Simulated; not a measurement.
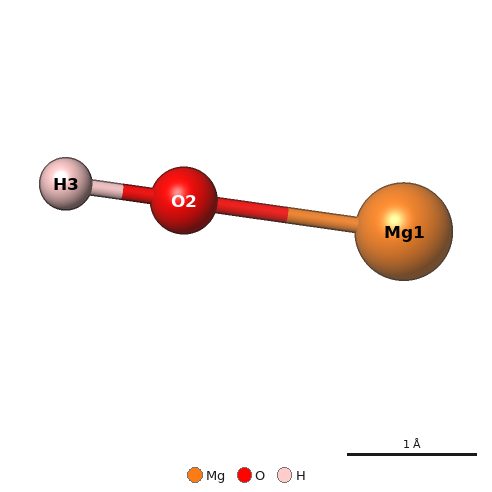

The picture comes from a calculation with the program.

Orthographic view. Distant atoms are faded towards the background colour. The species is neutral and a spin doublet. Geometry: a fixed input geometry, not necessarily a minimum.

Write a Z-matrix (Å, degrees) in the order of the atom numbers, with these reference atoms: 2 to 1; 3 to 2, 1.

```
Mg 
O    1   1.770
H    2   0.950   1   180.0
```
